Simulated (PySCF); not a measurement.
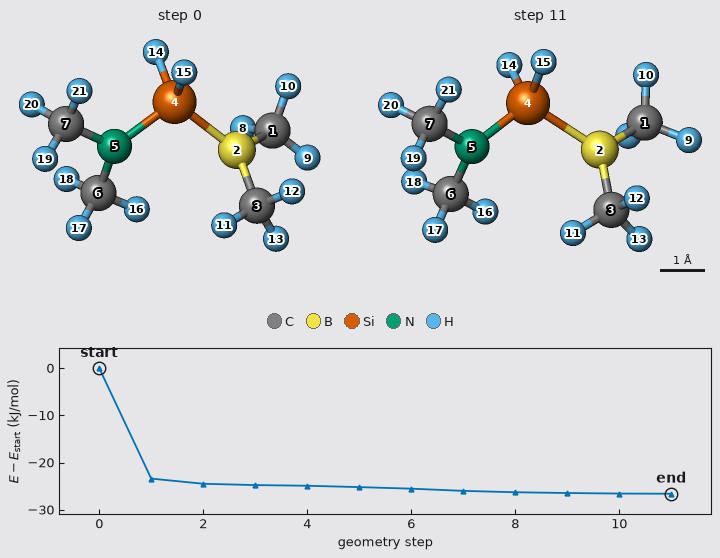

First and last geometry of a relaxation of C₄H₁₄BNSi, with the history of the run. The picture is a ball-and-stick view, seen from a free direction.

The start comes from GFN2-xTB. Its atoms were then displaced at random by about 0.01 Å.

All numbers below come from PBE0-D3(BJ)/def2-SVP geometry optimisation, gas phase (PySCF). 

> What do the curves and the structures tell?

It converged. H9 moves most after the best rigid fit: 0.86 Å. By element the largest moves are H 0.86 Å, C 0.38 Å, Si 0.30 Å, B 0.11 Å, N 0.06 Å. Near-neighbour distances that change, for instance: B2–Si4 1.930 → 2.032 Å, C1–H9 1.063 → 1.101 Å, C3–H11 1.071 → 1.099 Å, C7–H21 1.076 → 1.100 Å. Among the angles between lasting bonds that change: B2–Si4–H15 116.7° → 108.5°, B2–Si4–H14 116.9° → 110.7°, B2–C1–H8 109.7° → 103.6°. Among other motions, groups turn about B2–Si4 by about 25°, C1–B2 by about 25°. The energy falls by 26.6 kJ/mol in 11 geometry steps.

Time and hardware: the PBE0-D3(BJ)/def2-SVP geometry optimisation behind this (21 atoms in its input) took 4.6 min of wall time on one thread of Arm Neoverse N1, with a peak memory of 0.79 GiB. The host was shared with other jobs, which can slow a run.
